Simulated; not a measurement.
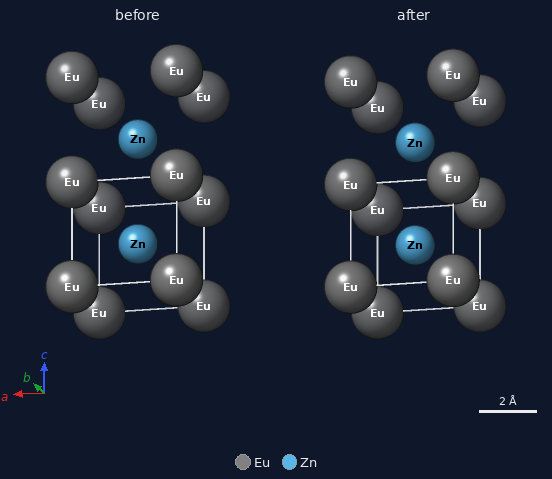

The structure of solid EuZn (a generated structure, set up in Pm-3m) before (left) and after (right) a relaxation, at one scale.

A spheres-only model of the cell of the calculation, repeated 1 × 1 × 2 with one cell outlined, seen from a free direction.

All numbers below come from DFT PBE, scalar-relativistic, plane waves, PAW. (plane-wave cutoff 420 eV; k-point mesh 8 × 8 × 8; occupations gaussian; smearing width 0.05 eV; collinear spin; cell and atoms relaxed; force threshold 0.005 eV/Å; at most 80 steps)

> What changed between the two?

The atoms keep their places relative to the cell (all moves are under 0.005 Å). Cell: a = b = c 3.821 → 3.745 Å (−2.0 %). Volume −5.8 %. Near-neighbour distances that change, for instance: Eu–Zn 3.309 → 3.243 Å. The space group stays Pm-3m (No. 221). After 3 accepted moves (4 points after the start) the energy has fallen by 9.8 meV per atom. All forces vanish by symmetry, so only the cell relaxes. Pressure: −1.82 GPa at the start and −0.01 GPa at the end. The SCF was repeated once at an unchanged geometry on a basis and grid sized afresh for the cell, which shifted the energy by 0.7 meV per atom at most. Cost: 9.4 s on 8 threads of Intel(R) Xeon(R) Platinum 8259CL CPU @ 2.50GHz (Skylake/Cascade Lake), on a shared host, peak memory 0.53 GiB.

Limits of the set-up: 4f states are treated without a Hubbard U.
